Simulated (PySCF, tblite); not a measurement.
# C₇H₁₀BBr: geometry, infrared bands and NMR shifts

What infrared bands and NMR shifts should C₇H₁₀BBr (`C#C[C@@H]1CCC[C@H]1BBr`) show?

The runs use tblite 0.8.0 and PySCF 2.14.0, with density-fitted response routines of our own; the level of theory stands in each step. All values are computed, except where a source is named. Atoms count from 0, in the outputs and in this text.

## 1. Starting geometry

19 atoms, charge 0, multiplicity 1; geometry from: force field or distance geometry start.

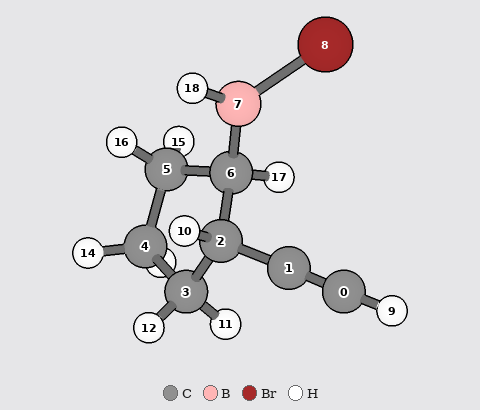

As it starts; carbon grey, boron pink, bromine red, hydrogen white, atoms numbered; sticks join atoms by distance.

## 2. Relaxing the molecule with GFN2-xTB

What the job is given:

```
{"job": {"kind": "relax", "xc": "GFN2-xTB", "basis": "xTB"}, "charge": 0, "multiplicity": 1}
C      2.479800     2.060200     0.359500
C      1.621800     1.216500     0.476500
C      0.602000     0.169800     0.643800
C      1.065900    -1.172100     0.106900
C     -0.178000    -1.889700    -0.415800
C     -1.323400    -0.873700    -0.397600
C     -0.661700     0.488700    -0.174900
B     -1.633600     1.528800     0.565500
Br    -2.089400     3.263400    -0.307900
H      3.208100     2.809100     0.254000
H      0.340300     0.066800     1.719500
H      1.796200    -1.056000    -0.711900
H      1.539700    -1.770700     0.936000
H      0.006300    -2.236500    -1.467200
H     -0.431100    -2.760500     0.209200
H     -1.895000    -0.885900    -1.335200
H     -2.005200    -1.126300     0.446300
H     -0.377600     0.898000    -1.163700
H     -2.075000     1.279300     1.637700
```

Command:

```
$ OMP_NUM_THREADS=1 python probes_run.py task.json out
```

This one command runs all jobs of the session in turn.

Log:

```text
step      E/eV     max force
  0    -690.26524    1.844
  1    -690.39353    2.587
  2    -690.38648    3.543
  3    -690.50663    0.534
  4    -690.52331    0.367
  5    -690.53212    0.318
  6    -690.53656    0.210
  7    -690.54025    0.108
  8    -690.54200    0.098
  9    -690.54363    0.128
 10    -690.54486    0.094
 11    -690.54604    0.098
 12    -690.54719    0.083
 13    -690.54839    0.103
 14    -690.54959    0.094
 15    -690.55079    0.076
 16    -690.55193    0.090
 17    -690.55292    0.077
 18    -690.55367    0.067
 19    -690.55422    0.052
 20    -690.55464    0.049
 21    -690.55497    0.050
 22    -690.55534    0.050
 23    -690.55584    0.059
 24    -690.55659    0.079
 25    -690.55757    0.078
 26    -690.55864    0.083
 27    -690.55968    0.083
 28    -690.56079    0.068
 29    -690.56199    0.077
 30    -690.56313    0.086
 31    -690.56417    0.098
 32    -690.56529    0.098
 33    -690.56669    0.097
 34    -690.56819    0.100
 35    -690.56929    0.067
 36    -690.56987    0.062
 37    -690.57029    0.052
 38    -690.57079    0.073
 39    -690.57127    0.068
 40    -690.57157    0.035
 41    -690.57174    0.028
 42    -690.57189    0.036
 43    -690.57210    0.052
 44    -690.57230    0.046
 45    -690.57244    0.024
 46    -690.57254    0.022
 47    -690.57265    0.028
 48    -690.57281    0.043
 49    -690.57301    0.045
 50    -690.57323    0.032
 51    -690.57340    0.028
 52    -690.57353    0.022
 53    -690.57363    0.026
 54    -690.57372    0.021
 55    -690.57379    0.020
 56    -690.57384    0.013
 57    -690.57387    0.013
 58    -690.57389    0.010
 59    -690.57391    0.009
```

Relaxation path: (not every step is listed) (the energy doesn't fall at every step)

| step | energy from step 0 (eV) | largest force (eV/Å) |
| --- | --- | --- |
| 0 | 0.0000 | 1.8445 |
| 1 | -0.1283 | 2.5866 |
| 2 | -0.1212 | 3.5426 |
| 3 | -0.2414 | 0.5344 |
| 4 | -0.2581 | 0.3671 |
| 5 | -0.2669 | 0.3185 |
| 6 | -0.2713 | 0.2102 |
| 7 | -0.2750 | 0.1076 |
| 8 | -0.2768 | 0.0976 |
| 12 | -0.2820 | 0.0831 |
| 16 | -0.2867 | 0.0901 |
| 20 | -0.2894 | 0.0492 |
| 24 | -0.2914 | 0.0790 |
| 28 | -0.2956 | 0.0678 |
| 32 | -0.3001 | 0.0979 |
| 36 | -0.3046 | 0.0616 |
| 40 | -0.3063 | 0.0345 |
| 44 | -0.3071 | 0.0457 |
| 48 | -0.3076 | 0.0432 |
| 52 | -0.3083 | 0.0220 |
| 54 | -0.3085 | 0.0212 |
| 55 | -0.3086 | 0.0195 |
| 56 | -0.3086 | 0.0132 |
| 57 | -0.3086 | 0.0127 |
| 58 | -0.3087 | 0.0100 |
| 59 | -0.3087 | 0.0090 |

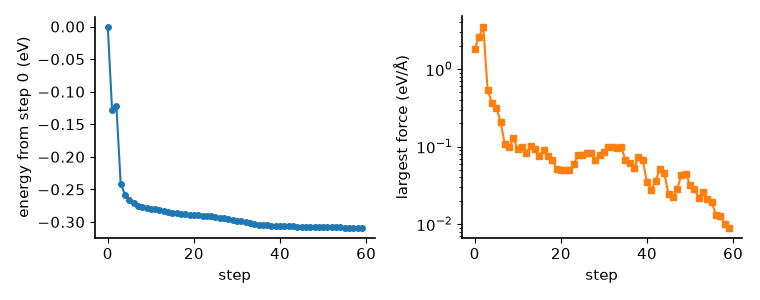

Energy and largest force along the relaxation.

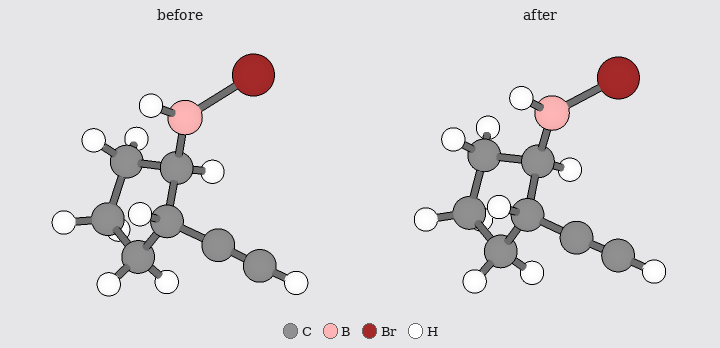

Before and after, at one scale.

Close pairs (by a distance rule), those that changed most:

| bond | before (Å) | after (Å) | change (Å) |
| --- | --- | --- | --- |
| B7–Br8 | 1.995 | 1.860 | -0.135 |
| C3–H12 | 1.127 | 1.089 | -0.038 |
| C4–H13 | 1.122 | 1.090 | -0.032 |
| C6–B7 | 1.605 | 1.574 | -0.031 |
| C1–C2 | 1.471 | 1.446 | -0.025 |
| C5–H16 | 1.114 | 1.092 | -0.022 |
| C2–C3 | 1.518 | 1.539 | +0.021 |
| C2–H10 | 1.112 | 1.096 | -0.015 |

The final coordinates are the input of the step that follows.

## 3. Vibrational analysis with GFN2-xTB

What the job is given:

```
{"job": {"kind": "ir", "xc": "GFN2-xTB", "basis": "xTB"}, "charge": 0, "multiplicity": 1}
C      2.374175     2.089423     0.496548
C      1.575099     1.202310     0.581209
C      0.585751     0.149715     0.636202
C      1.079841    -1.177648     0.035018
C     -0.184294    -1.902143    -0.455862
C     -1.342857    -0.908706    -0.273958
C     -0.676612     0.477355    -0.207372
B     -1.559616     1.605306     0.444208
Br    -1.864103     3.213530    -0.439913
H      3.082858     2.860576     0.440180
H      0.286769    -0.004718     1.679782
H      1.751966    -0.967015    -0.798244
H      1.633110    -1.758985     0.771505
H     -0.080992    -2.177520    -1.505316
H     -0.366266    -2.815881     0.109221
H     -2.067510    -0.970401    -1.085499
H     -1.868470    -1.106629     0.662577
H     -0.328891     0.736008    -1.214984
H     -2.039760     1.464675     1.505504
```

Log:

```text
mode    cm-1     km/mol
  1      -5.6      1.16
  2      35.2      0.07
  3      82.5      1.18
  4     128.8      0.64
  5     163.5      1.55
  6     209.3      1.45
  7     234.3      2.09
  8     323.0      2.26
  9     441.2      1.20
 10     474.9      0.66
 11     494.2     13.67
 12     610.3      1.41
 13     659.8     34.67
 14     664.9     15.96
 15     682.4     80.98
 16     744.6      8.11
 17     809.8      5.35
 18     840.0      6.38
 19     963.2      5.62
 20     971.9      4.57
 21     975.4      2.04
 22    1020.4     11.99
 23    1046.4      8.39
 24    1067.8      2.06
 25    1078.4      7.89
 26    1095.6    117.89
 27    1118.0     16.64
 28    1159.2     61.26
 29    1177.1      4.74
 30    1216.3      1.61
 31    1234.2      8.19
 32    1259.0     16.01
 33    1277.1      5.15
 34    1301.2      8.60
 35    1308.4      1.71
 36    1323.3      1.38
 37    1332.4     36.11
 38    1483.4      0.03
 39    1493.9      0.40
 40    1509.5      0.25
 41    2290.3      9.04
 42    2625.1     77.18
 43    2910.1     18.90
 44    2928.3     49.09
 45    2970.5     23.72
 46    2982.8      0.23
 47    2999.6     45.57
 48    3001.2     52.46
 49    3008.0     68.49
 50    3013.1     50.35
 51    3398.7      5.65
```

The strongest bands and the atoms that carry them (share of the mass-weighted mode):

| cm⁻¹ | km/mol | atoms |
| --- | --- | --- |
| 682 | 81.0 | H18 51 %, B7 34 % |
| 1096 | 117.9 | B7 25 %, H18 23 %, H17 15 % |
| 1159 | 61.3 | H11 15 %, C6 12 %, H16 12 %, C2 11 % |
| 2625 | 77.2 | H18 92 % |
| 2928 | 49.1 | H17 88 % |
| 3001 | 52.5 | H14 45 %, H11 24 %, H15 17 % |
| 3008 | 68.5 | H12 33 %, H13 30 %, H15 25 % |
| 3013 | 50.4 | H12 42 %, H14 28 %, H13 15 % |

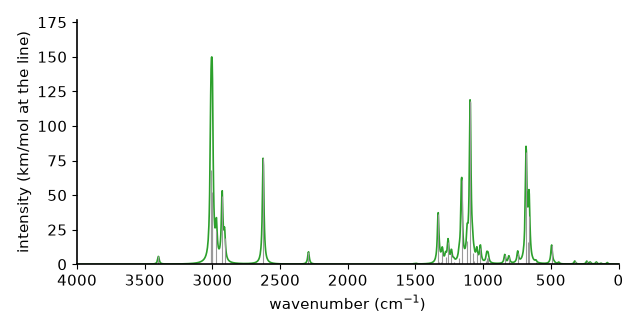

The infrared spectrum from these modes, unscaled. Lines are broadened to a width of 14 cm⁻¹ (Lorentzian).

## 4. Shielding tensors: PBE0/pcSseg-1

Same as in step 3 but for these lines:

```diff
@@ -1,2 +1,2 @@
-{"job": {"kind": "ir", "xc": "GFN2-xTB", "basis": "xTB"}, "charge": 0, "multiplicity": 1}
+{"job": {"kind": "nmr", "xc": "PBE0", "basis": "pcSseg-1"}, "charge": 0, "multiplicity": 1}
 C      2.374175     2.089423     0.496548
```

Level: GIAO PBE0/pcSseg-1 NMR shielding, non-relativistic, gas phase.

Log:

```text
coarse grid: 73496 points
cycle   1  E = -2870.6931312641  dE = -3.550e-03  |g| = 7.987e-01  |ddm| = 4.214e+00
cycle   2  E = -2870.7013665169  dE = -8.235e-03  |g| = 5.316e-01  |ddm| = 1.002e+00
cycle   3  E = -2870.7447094761  dE = -4.334e-02  |g| = 1.460e-01  |ddm| = 5.733e-01
cycle   4  E = -2870.7494317069  dE = -4.722e-03  |g| = 3.798e-02  |ddm| = 1.799e-01
cycle   5  E = -2870.7497741838  dE = -3.425e-04  |g| = 6.959e-03  |ddm| = 4.549e-02
cycle   6  E = -2870.7497842974  dE = -1.011e-05  |g| = 3.091e-03  |ddm| = 9.127e-03
cycle   7  E = -2870.7497862137  dE = -1.916e-06  |g| = 1.319e-03  |ddm| = 3.027e-03
final grid: 156464 points
cycle   8  E = -2870.7498644030  dE =  1.468e-06  |g| = 2.858e-03  |ddm| = 5.654e-03
cycle   9  E = -2870.7498561975  dE =  8.205e-06  |g| = 6.406e-03  |ddm| = 6.733e-03
cycle  10  E = -2870.7498664414  dE = -1.024e-05  |g| = 1.538e-04  |ddm| = 4.658e-03
cycle  11  E = -2870.7498664474  dE = -5.939e-09  |g| = 1.574e-05  |ddm| = 1.911e-04
cycle  12  E = -2870.7498664474  dE = -5.548e-11  |g| = 8.055e-06  |ddm| = 2.924e-05
converged SCF energy = -2870.7498664474

GIAO shielding tensors (ppm)
atom      isotropic    diamagn.    paramagn.     s11        s22        s33       span
  0 C      109.881     258.709    -148.828     42.344     44.229    243.069    200.725
  1 C       95.669     257.128    -161.460     -6.796     -4.025    297.826    304.622
  2 C      149.776     247.454     -97.678    122.000    157.595    169.733     47.733
  3 C      148.783     246.414     -97.631    113.263    156.072    177.013     63.750
  4 C      159.032     247.048     -88.017    126.213    173.680    177.203     50.989
  5 C      153.159     247.150     -93.992    123.666    162.449    173.361     49.695
  6 C      128.857     251.236    -122.379     98.779    138.081    149.711     50.933
  7 B       16.658     188.465    -171.807    -49.245     -6.561    105.781    155.026
  8 Br    1967.345    3123.559   -1156.214   1219.320   1949.197   2733.518   1514.197
  9 H       30.163      34.629      -4.467     24.661     25.432     40.395     15.734
 10 H       29.056      29.772      -0.716     25.656     27.463     34.048      8.392
 11 H       29.855      29.995      -0.140     25.040     29.121     35.404     10.365
 12 H       29.392      29.160       0.232     24.618     27.654     35.903     11.285
 13 H       29.755      29.425       0.330     24.828     27.490     36.948     12.120
 14 H       29.769      28.894       0.875     24.553     27.427     37.328     12.775
 15 H       29.899      29.581       0.319     24.663     28.407     36.628     11.965
 16 H       29.940      30.398      -0.458     24.875     28.455     36.489     11.614
 17 H       29.636      32.679      -3.043     27.008     28.033     33.867      6.859
 18 H       24.173      28.026      -3.853     20.857     24.146     27.515      6.659
```

It took 2.3 min on 1 thread of Intel Xeon at 2.50GHz, shared host; peak memory 0.95 GiB.

Shifts follow as δ = σ(reference) − σ, with reference shieldings (ppm) from runs at the same level and on the same kind of geometry: 1H TMS 31.72, 13C TMS 186.9, 11B BF3·OEt2 100.1, 79Br HBr 2622. The references are single molecules in the gas phase.

| atoms | environment | σ (ppm) | δ (ppm) | δ scaled to CDCl3 |
| --- | --- | --- | --- | --- |
| C1 | alkyne carbon | 95.7 | 91.3 | 87.2 |
| C0 | terminal alkyne carbon | 109.9 | 77.0 | 73.3 |
| C6 | sp3 CH bonded to B | 128.9 | 58.1 | 54.8 |
| C3 | sp3 CH2 in a ring | 148.8 | 38.1 | 35.3 |
| C2 | propargylic sp3 CH | 149.8 | 37.1 | 34.3 |
| C5 | sp3 CH2 in a ring | 153.2 | 33.8 | 31.0 |
| C4 | sp3 CH2 in a ring | 159.0 | 27.9 | 25.3 |
| H18 | hydrogen on a boron bonded to C, Br | 24.17 | 7.54 | – |
| H10 | hydrogen on a propargylic sp3 CH | 29.06 | 2.66 | 2.61 |
| H12 | hydrogen on an sp3 CH2 in a ring | 29.39 | 2.32 | 2.30 |
| H17 | hydrogen on an sp3 CH bonded to B | 29.64 | 2.08 | 2.07 |
| H13 | hydrogen on an sp3 CH2 in a ring | 29.76 | 1.96 | 1.95 |
| H14 | hydrogen on an sp3 CH2 in a ring | 29.77 | 1.95 | 1.94 |
| H11 | hydrogen on an sp3 CH2 in a ring | 29.86 | 1.86 | 1.86 |
| H15 | hydrogen on an sp3 CH2 in a ring | 29.90 | 1.82 | 1.82 |
| H16 | hydrogen on an sp3 CH2 in a ring | 29.94 | 1.78 | 1.78 |
| H9 | hydrogen on a terminal alkyne carbon | 30.16 | 1.55 | 1.57 |
| B7 | boron bonded to C, Br, H | 16.7 | 83.4 | – |
| Br8 | bromine bonded to B | 1967 | 655 | – |

The scaled column applies a straight-line fit of computed shieldings to shifts measured in CDCl3, with any fitted terms for Cl, Br or S neighbours (root-mean-square error 0.16 ppm for H, 1.9 ppm for C).

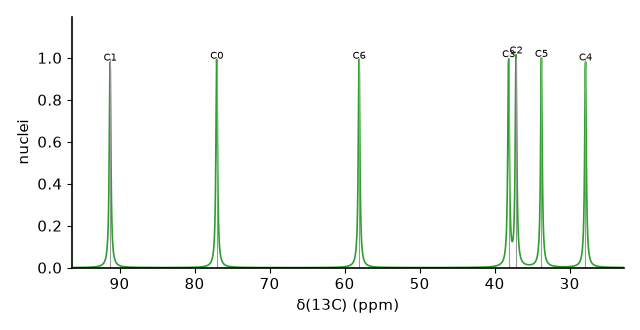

13C lines at the computed shifts, without couplings. Lines are broadened to a width of 0.25 ppm (Lorentzian).

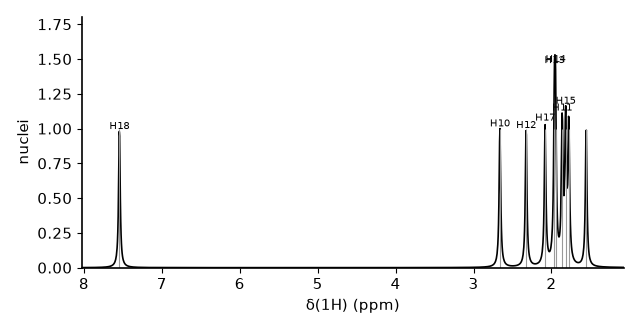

1H lines at the computed shifts, without couplings. Lines are broadened to a width of 0.02 ppm (Lorentzian).

Charges from the same density, by scheme (e):

| atoms | Mulliken | IAO | Hirshfeld | ESP fit |
| --- | --- | --- | --- | --- |
| C0 | -0.42 | -0.26 | -0.12 | -0.33 |
| C1 | 0.36 | -0.03 | -0.04 | -0.35 |
| C2 | -0.32 | -0.11 | -0.01 | 0.62 |
| C3 | -0.13 | -0.26 | -0.06 | -0.31 |
| C4 | -0.21 | -0.27 | -0.07 | -0.15 |
| C5 | -0.17 | -0.25 | -0.06 | -0.13 |
| C6 | -0.41 | -0.24 | -0.10 | 0.18 |
| B7 | 0.41 | 0.04 | 0.14 | -0.02 |
| Br8 | -0.20 | 0.03 | -0.03 | -0.07 |

Hirshfeld charges:

C0 -0.12; C1 -0.04; C2 -0.01; C3 -0.06; C4 -0.07; C5 -0.06; C6 -0.10; B7 0.14; Br8 -0.03; H9 0.09; H10 0.05; H11 0.04; H12 0.04; H13 0.04; H14 0.04; H15 0.04; H16 0.04; H17 0.03; H18 -0.06

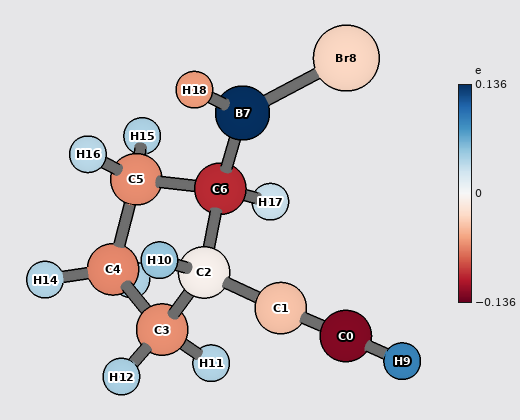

Hirshfeld charges, as colours on the atoms.

Mayer bond orders: C0–C1 2.49, C1–C2 1.02, C2–C3 1.01, C3–C4 1.04, C4–C5 1.04, C5–C6 1.01, C6–B7 0.95, B7–Br8 1.21, C6–C2 0.95.

Ring of atoms C2, C3, C4, C5, C6: NICS(0) -6.1, NICS(1) -4.1, NICS(1)zz -3.8 ppm (means of both faces).

## 5. Results

```
                                   quantity                                                           value
  strongest single infrared mode (GFN2-xTB)                                           1096 cm⁻¹, 118 km/mol
               zero-point energy (GFN2-xTB)                                                   94.5 kcal/mol
     13C shifts against TMS (PBE0/pcSseg-1)                    91.3, 77.0, 58.1, 38.1, 37.1, 33.8, 27.9 ppm
      1H shifts against TMS (PBE0/pcSseg-1)  7.54, 2.66, 2.32, 2.08, 1.96, 1.95, 1.86, 1.82, 1.78, 1.55 ppm
11B shifts against BF3·OEt2 (PBE0/pcSseg-1)                                                        83.4 ppm
    79Br shifts against HBr (PBE0/pcSseg-1)                                                         655 ppm
```

In words: Over 59 steps the energy fell by 0.309 eV; of the close pairs, B7–Br8 changed most, 1.995 to 1.860 Å. The lowest mode is slightly imaginary (6i cm⁻¹), a soft motion within the noise of the Hessian, so the minimum is not strictly shown. The strongest single mode, at 1096 cm⁻¹, is spread over many atoms; the largest shares are those of B7, H18. Unscaled tight-binding wavenumbers are off by several per cent, some by more. Its intensities can rank the bands wrongly. At PBE0/pcSseg-1: Shielding is most anisotropic at Br8 (span 1514 ppm, paramagnetic term -1156 ppm). Spin-orbit coupling is left out, which matters for shieldings and couplings at and beside the heavy atoms.
